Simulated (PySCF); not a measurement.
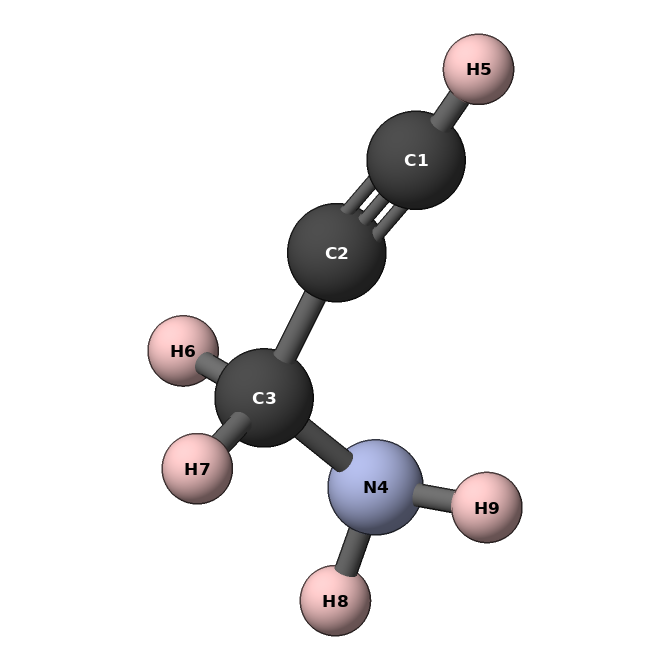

The questions are on isotropic NMR shieldings of the C atoms. Geometry: a distorted geometry made from a computed GFN2-xTB structure, not a minimum. Properties computed with GIAO PBE0/pcSseg-1 NMR shielding, non-relativistic, gas phase (PySCF 2.14.0).

Give the isotropic NMR shieldings of the C atoms atom by atom.

```tsv
atom	σ (ppm)
C1	106.7
C2	95.9
C3	146.8
```

The PBE0/pcSseg-1 NMR shielding run behind this (9 atoms in its input) took 5.1 s of wall time on one thread (processor not recorded).
